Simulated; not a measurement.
# Liquid K2CO3 at 1100 K (108 atoms): cost and accuracy of settings, part 4 of 4

Aim: see how far forces, energy, pressure and gap of liquid K2CO3 at 1100 K (108 atoms) move when the settings change, and what each change costs. A setting counts as converged where the r.m.s. difference of forces stays under 1 % of the r.m.s. force.

Kohn-Sham DFT, PBE, PAW (set soft_2), plane waves.

The cell: 18 C, 54 O and 36 K. The network of bonds at the start is that of the classical potential that made the cell. Only the Γ point is sampled in the main run, in a cell whose shortest periodic width is 13 Å.

So far. Step 10 (Cutoff 300 eV): Forces differ from the reference by 106 meV/Å r.m.s., 4.5 % of their size, over a tolerance of 1 %; the energy by +262 meV/atom, the pressure by +0.28 GPa and the gap by -0.013 eV. The setting is coarser than the default on purpose. Step 12 (With scf.initial_density.chi_scale = 0.3): Forces differ from the reference by 0.021 meV/Å r.m.s., 9.0e-4 % of their size, well within a tolerance of 1 %.

### 14. The reference in detail

With the settings judged, the reference run is read for its physics.

Length of the force by element:

| element | coordination | atoms | mean length of the force (eV/Å) | spread | least | most |
| --- | --- | --- | --- | --- | --- | --- |
| C | all | 18 | 4.87 | 1.59 | 2.51 | 9.56 |
| K | all | 36 | 0.698 | 0.354 | 0.240 | 1.76 |
| O | all | 54 | 4.23 | 2.52 | 0.135 | 12.0 |

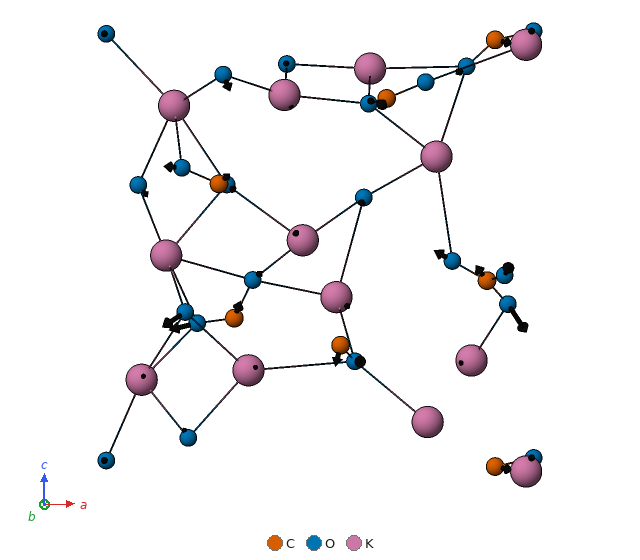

Forces as arrows; the longest in the cell is 12.0 eV/Å. Drawn is a slice 4 Å thick, seen along the normal of the ac plane.

Löwdin charges by element (they lack the spilled electrons, 0.058 e an atom on average):

```
element  coordination  atoms  mean charge (e)  spread   least    most
      C           all     18            0.657  0.0243   0.581   0.693
      K           all     36            0.846  0.0143   0.817   0.885
      O           all     54           -0.667  0.0435  -0.748  -0.554
```

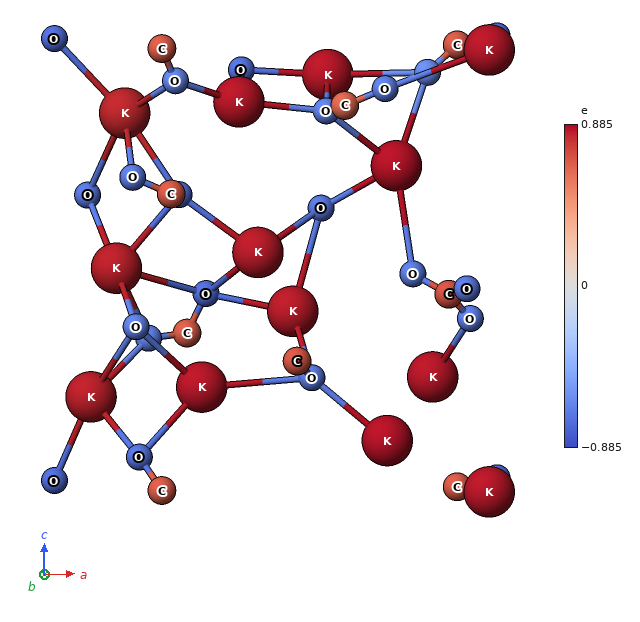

Atoms coloured by Löwdin charge. Drawn is a slice 4 Å thick, seen along the normal of the ac plane.

Density of states as counts of states in windows of 1 eV (from the Fermi level), total and the larger projections:

```
from (eV)  to (eV)  total   O p   K s   C p  O s
      -10       -9    4.6   2.6   0.2   0.0  1.3
       -9       -8   32.9  18.4   0.9   1.8  8.5
       -8       -7   66.5  41.6   0.7  14.3  7.9
       -7       -6   37.7  24.3   0.3   7.5  4.6
       -6       -5    2.2   1.5   0.0   0.3  0.4
       -5       -4    3.8   3.6   0.1   0.0  0.0
       -4       -3   63.0  60.0   1.2   0.2  0.1
       -3       -2   70.9  68.2   0.9   0.1  0.1
       -2       -1   29.7  28.9   0.1   0.0  0.0
       -1        0   11.7  11.5   0.0   0.0  0.0
        0        1    2.6   1.0   1.3   0.0  0.2
        1        2    5.2   0.2   3.8   0.1  0.3
        2        3   16.7   1.0  10.7   0.7  0.7
        3        4   39.4   4.0  15.3   3.7  0.9
        4        5   61.6   6.3  10.2   6.8  0.6
```

The curve was stored every 0.10 eV, coarse against its broadening of 0.08 eV, so these counts are rough.

With fixed occupations the program's Fermi level is the highest filled level.

Between -26 and -10 eV lie 324 more states.

The stored curve holds about 648 of the 720 electrons; the rest, give or take the few that broadening carries across the Fermi level, lie in deeper levels below its range.

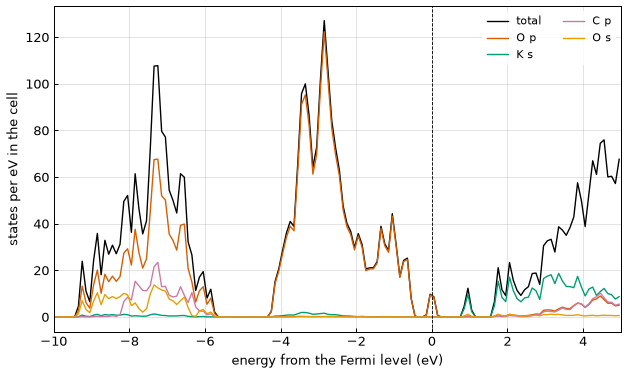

Total and projected density of states, with the broadening of the input.

The levels nearest the highest filled one (over half full), pooled over k-points and spins:

```
level less the highest filled one (eV)  occupation
                                -0.974           2
                                -0.873           2
                                -0.739           2
                                -0.690           2
                                -0.615           2
                                     0           2
                                 0.946           0
                                  1.74           0
                                  1.80           0
                                  2.03           0
                                  2.08           0
                                  2.22           0
```

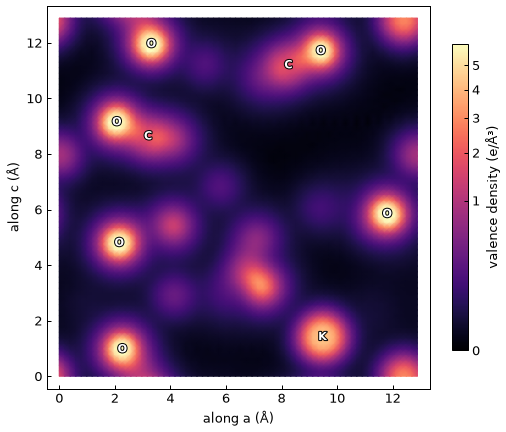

Valence density in the ac plane at fractional y = 0.376, with atoms of C and O and K within 0.2 Å of it. It is the smooth field of the valence electrons, not physical close to the nuclei. The colour scale is stretched toward low values.

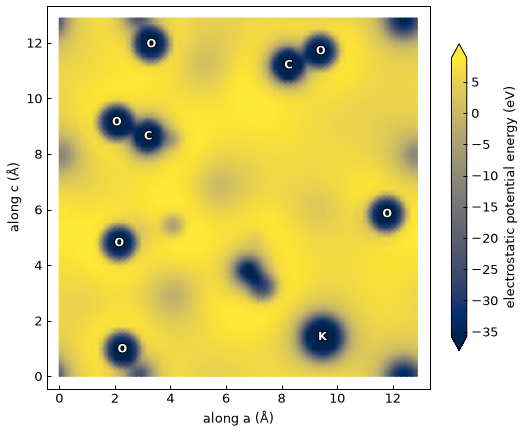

Electrostatic potential energy in the ac plane at fractional y = 0.376, with atoms of C and O and K within 0.2 Å of it. With pseudopotentials it is smooth inside the atoms' cores, unlike the true potential.

Mean Löwdin charges: C +0.66, K +0.85, O -0.67 e (they miss 0.87 % of the electrons, so they add up to more than the cell's charge). The largest share in the top eV of filled states is O p (99 % of the projected weight), and in the lowest eV of empty states K s (85 % of the projected weight).

### 15. Local order

These statistics describe the geometry on which the runs were made.

Density 1.93 g/cm³, 19.84 Å³ an atom.

g(r), total and by pair (bins of 0.2 Å):

```
r (Å)  total   O-O   O-K    O-C   K-K   K-C   C-C
 1.10   0.53  0.00  0.00   3.17  0.00  0.00  0.00
 1.30   4.37  0.00  0.00  26.20  0.00  0.00  0.00
 1.50   0.07  0.00  0.00   0.43  0.00  0.00  0.00
 1.70   0.00  0.00  0.00   0.00  0.00  0.00  0.00
 1.90   0.04  0.15  0.00   0.00  0.00  0.00  0.00
 2.10   1.09  4.35  0.00   0.00  0.00  0.00  0.00
 2.30   0.57  2.18  0.08   0.00  0.00  0.00  0.00
 2.50   0.55  0.00  1.63   0.00  0.00  0.00  0.00
 2.70   1.02  0.00  2.75   0.00  0.36  0.54  0.00
 2.90   1.29  0.13  3.29   0.10  0.00  1.25  0.00
 3.10   0.98  0.48  1.73   0.09  0.27  2.19  0.00
 3.30   0.97  0.21  1.10   0.16  1.19  3.54  0.00
 3.50   1.09  0.67  1.07   0.28  1.09  3.56  0.00
 3.70   0.75  0.64  0.55   0.19  1.54  1.73  0.39
 3.90   0.98  0.77  0.85   0.52  1.58  2.15  0.00
 4.10   0.94  0.76  0.91   0.93  1.65  0.79  0.62
 4.30   0.85  1.04  0.95   0.61  0.86  0.57  0.57
 4.50   1.08  1.25  1.16   1.22  1.17  0.26  0.78
 4.70   1.07  0.95  1.13   1.75  0.83  0.41  1.17
 4.90   0.97  1.23  0.68   1.42  1.11  0.21  1.97
 5.10   1.19  1.54  0.78   1.88  1.30  0.25  1.80
 5.30   0.89  1.31  0.52   1.40  0.75  0.28  1.69
 5.50   1.09  1.35  0.70   1.48  1.31  0.70  1.90
 5.70   0.96  1.11  0.84   0.98  1.02  0.60  2.28
 5.90   1.02  1.16  0.95   0.98  0.98  0.94  1.36
 6.10   1.06  1.10  0.99   1.37  1.09  0.60  1.55
 6.30   0.98  1.03  1.03   0.89  0.73  1.23  0.67
```

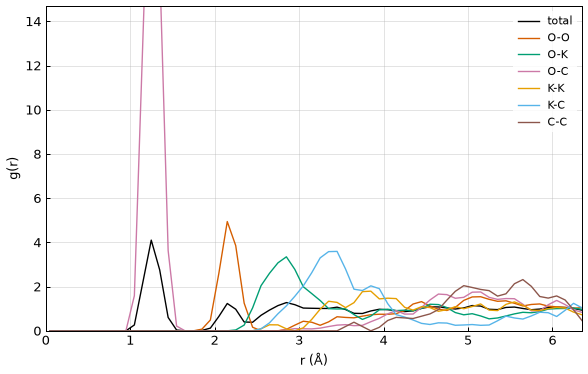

Pair distribution functions, lightly smoothed, with peaks cut at 14.

Bonds by pair of elements; cutoffs follow the first minimum of g(r), held within bounds set by covalent radii, and pairs that aren't listed don't count as bonded:

| pair A-B | cutoff (Å) | bonds | mean length (Å) | spread (Å) | shortest (Å) | B about A | A about B |
| --- | --- | --- | --- | --- | --- | --- | --- |
| O-K | 3.38 | 197 | 2.90 | 0.236 | 2.38 | 3.65 | 5.47 |
| O-C | 1.73 | 54 | 1.26 | 0.052 | 1.16 | 1 | 3 |

The cutoff for O-K falls short of the minimum of g(r), so counts run low and odd coordinations can be artefacts.

How many atoms have how many bonded neighbours:

```
element  mean   3   4   5  6  7
      C     3  18   0   0  0  0
      K  5.47   1   6  12  9  8
      O  4.65   1  24  22  7  0
```

Bond angles (no mean is given where the spread exceeds 20°):

| angle | count | mean (°) | spread (°) |
| --- | --- | --- | --- |
| O-K-O | 462 | - | - |
| K-O-K | 275 | - | - |
| C-O-K | 197 | - | - |
| O-C-O | 54 | 120 | 5.1 |

Bond length by coordination (bonds to H left out):

```
element  coordination  atoms  mean bond length (Å)
      K             3      1                  2.60
      K             4      6                  2.82
      K             5     12                  2.90
      K             6      9                  2.90
      K             7      8                  2.95
      O             3      1                  2.32
      O             4     24                  2.44
      O             5     22                  2.59
      O             6      7                  2.68
```

First main peaks of g(r), for some of the pairs, lie near 2.2 Å (O-O), 2.8 Å (O-K) and 1.3 Å (O-C).

Local excerpt of 8 atoms (numbers count through the whole input) about O70, which bears the longest force; x, y, z are measured from there.

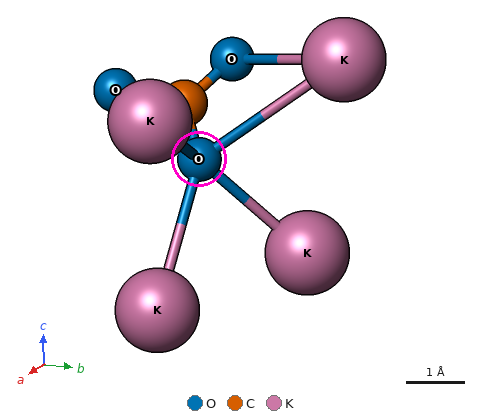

The atoms of the table, within 3.2 Å (arrows a, b, c point along x, y, z); some may hide others; the central atom is ringed.

| atom | x | y | z | distance (Å) | bonds | Löwdin charge (e) | Fx | Fy | Fz (eV/Å) |
| --- | --- | --- | --- | --- | --- | --- | --- | --- | --- |
| O70 | 0.00 | 0.00 | 0.00 | 0.00 | 5 | -0.66 | 5.02 | 7.88 | -7.57 |
| C69 | -0.67 | -0.59 | 0.76 | 1.18 | 3 | 0.69 | -2.21 | -1.32 | 2.99 |
| O72 | -0.22 | -1.69 | 1.02 | 1.98 | 4 | -0.68 | 0.73 | -6.74 | 2.99 |
| O71 | -1.68 | -0.13 | 1.32 | 2.15 | 4 | -0.67 | -3.46 | 1.83 | 1.96 |
| K103 | -0.99 | 1.55 | -1.83 | 2.60 | 4 | 0.85 | -0.76 | 0.78 | -0.26 |
| K84 | 1.84 | -0.01 | -2.22 | 2.88 | 5 | 0.84 | 0.04 | -0.71 | 0.25 |
| K83 | 2.61 | 0.34 | 1.50 | 3.03 | 6 | 0.83 | 0.24 | -0.26 | 0.27 |
| K86 | -0.81 | 2.47 | 1.85 | 3.19 | 5 | 0.86 | -0.30 | -0.30 | -0.13 |

The column of bonds counts only the pairs O-K within 3.38 Å, O-C within 1.73 Å; other neighbours, such as metal atoms beside each other in a compound, aren't counted, and periodic images can show an atom twice.

### 16. Summary of results

- free energy per atom: -838.4275 eV/atom
- pressure: 5.498 GPa
- r.m.s. force component: 2.36 eV/Å
- gap (highest filled to lowest empty level): 0.9462 eV
- wall time of the 10 DFT runs: 8.9 min

In words: Tightening the reference moves its forces by 0.16 % with a cutoff of 600 eV and 0.029 % with the k-mesh 2×2×2, within the tolerance. Of the other numerical variants, scf.initial_density.chi_scale = 0.3 (9.0e-4 %) and support functions low (0.26 %) stay within 1 % of the reference; cutoff 300 eV (4.5 %) lies over 1 %. Among the changes of functional, dispersion, potentials or spin set against this reference that can be judged, functional r2SCAN (500 eV) moves the forces most, by 228 meV/Å r.m.s. (9.7 %). Left aside here: spin polarised (0.015 meV/Å). At 108 atoms the run with support functions low takes roughly 4.7 times the time of plane waves (whose run also made extra analyses, so the like-for-like ratio is larger), in 13 SCF cycles against 11. Differences between support functions and plane waves include what basis error the plane-wave run still has.

Filled and empty levels are parted by 0.946 eV (at Γ alone); a semilocal functional tends to put such gaps too low. In a disordered cell it changes from sample to sample and from frame to frame.

What to keep in mind: In the spin-polarised runs the search for a state of lower energy was switched off. The force components of 2.4 eV/Å r.m.s. hold both thermal displacement and the mismatch between the potential that made the cell and DFT. The stress is far from hydrostatic: its diagonal is 5.7, 7.8, 3.0 GPa, compression counted positive. The pressure of 5.5 GPa is that of one thermal frame, in which the classical model's bond lengths enter as well as the volume, without the kinetic term.

Wall times in the study that this comes from, which may hold more runs than are used here (K2CO3, 108 atoms), all on 4 threads of Intel Xeon 6975P-C (Granite Rapids), shared host:

| run | level | k-mesh | cutoff | runs | wall time |
| --- | --- | --- | --- | --- | --- |
| SCF and DOS | PBE | 1×1×1 | 420 eV | 2 | 22 to 38 s each |
| SCF and DOS | r2SCAN | 1×1×1 | 500 eV | 2 | 42 to 43 s each |
| SCF and DOS | PBE | 2×2×2 | 420 eV | 1 | 3.4 min |
| SCF and DOS | PBE, low-accuracy support functions | 1×1×1 | 420 eV | 1 | 1.7 min |
| SCF and DOS | PBE+D4 | 1×1×1 | 420 eV | 1 | 19 s |
| SCF and DOS | PBE | 1×1×1 | 600 eV | 1 | 31 s |
| SCF and DOS | PBE, spin-polarised | 1×1×1 | 420 eV | 1 | 23 s |
| SCF and DOS (altered settings) | PBE | 1×1×1 | 300 eV | 1 | 12 s |
| SCF (ended with an error) | PBE, medium-accuracy support functions | 1×1×1 | – | 1 | 2.2 s |

[Logs are printed without paths, hosts, clocks, repeated set-up lines and the standing remarks that a program may print on its own settings, such as how far it seeks lower states.]

[Hosts, paths, dates, database ids (printed as entryN), source tags and the programs' standing remarks are cut or masked in the printed files.]
